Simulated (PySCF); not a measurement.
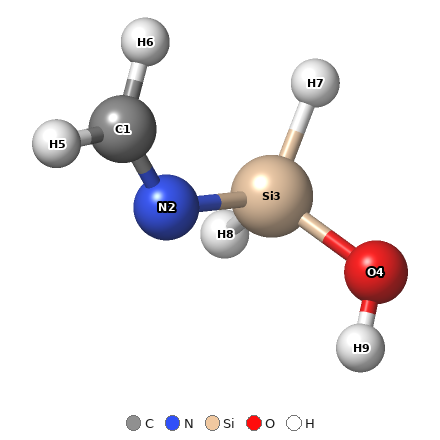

CH₅NOSi, SMILES C=N[SiH2]O. Vertical core-electron binding energies by ΔSCF (PBE, pcX-2 on the ionised atom, pcseg-1 elsewhere, spin-free X2C; PySCF 2.14.0, at a PBE0-D3(BJ)/def2-SVP geometry (no frequency check)), gas phase, against the vacuum level. One atom of each kind was ionised; within a panel, areas follow the number of like atoms and 2j + 1 (2p levels are split by first-order spin-orbit coupling, an approximation), Gaussians of 0.4 eV full width. Only the regions named are shown.

Question: Predict the Si 2p photoelectron lines.

Answer:
```csv
level,atoms,binding energy (eV)
Si 2p1/2,Si3,107.4
Si 2p3/2,Si3,106.8
```

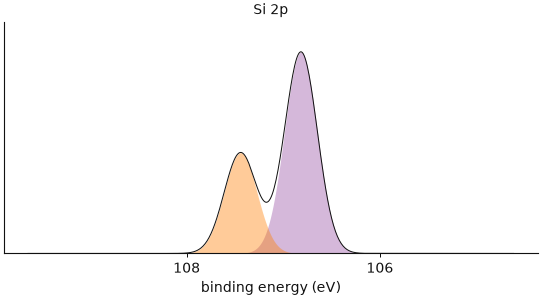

Caveats: one conformer of a flexible molecule.

Time and hardware: the PySCF run behind this (9 atoms in its input) needed 12 s (wall time) on one thread of Arm Neoverse V1, with a peak memory of 0.44 GiB. The host was shared with other jobs, which can slow a run.
